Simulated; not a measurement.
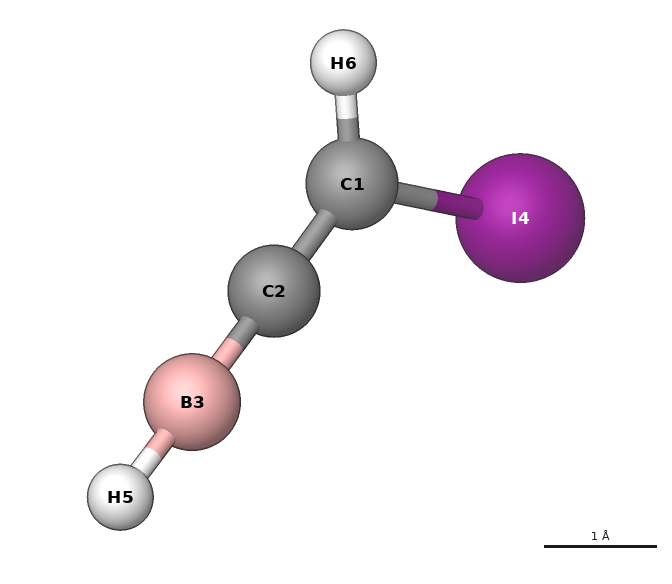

Atoms carry their numbers in the input. Computed geometry: PBE-D4/def2-SVP optimisation. No frequency run is at hand to confirm it as a minimum.

### How are the neighbours of atom 3 arranged?

B3 has 2 neighbours (C2 at 1.37, H5 at 1.19 Å); the arrangement is linear.

### Describe the coordination of atom 2.

C2 has 2 neighbours (C1 at 1.32, B3 at 1.37 Å); the arrangement is linear.

### Describe the coordination of atom 1.

C1 has 3 neighbours (C2 at 1.32, I4 at 2.16, H6 at 1.10 Å); the arrangement is trigonal planar.

The run behind this (6 atoms in its input) took 8.5 s (wall time) on 2 threads of Arm Neoverse V1. The host was shared, so the time is rough. The program was a development build.
